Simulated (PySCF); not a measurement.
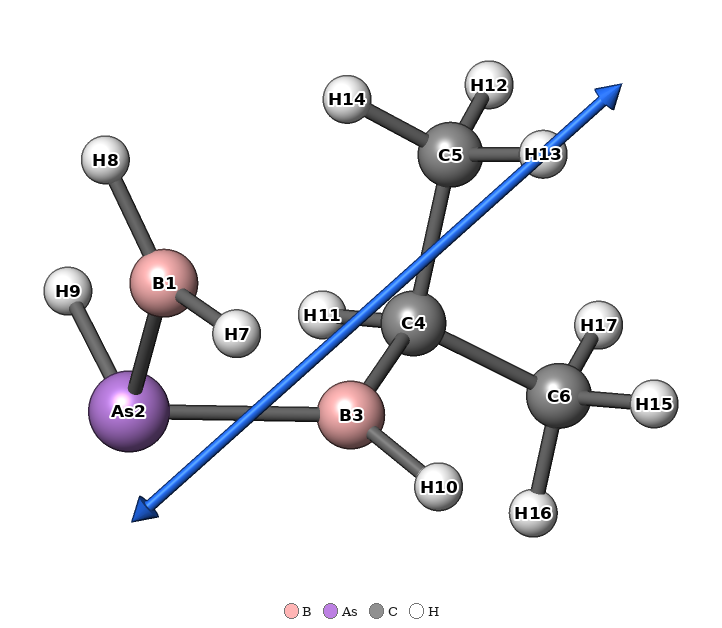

The double arrow shows the direction of the transition dipole to excited singlet state 2 (its length means nothing). Computed geometry: GFN2-xTB optimisation. No frequency run is at hand to confirm it as a minimum. Method: TDDFT B3LYP/def2-SVPD, vertical, gas phase, core orbitals frozen in the response (PySCF 2.14.0).

Where does the transition lie, and how strong is it?

4.65 eV (267 nm), oscillator strength 0.019, mainly HOMO−1 → LUMO (weight 0.72); transition dipole 1.03 D.

The geometry is semi-empirical. Around As, B such bond lengths and angles can be off by a tenth of an ångström or more and by several degrees, and values that hang on the shape move with them.

Time and hardware: the TDDFT B3LYP/def2-SVPD run behind this (17 atoms in its input) took 61 s on one thread of Arm Neoverse V2, with a peak memory of 0.85 GiB. The host was shared with other jobs.
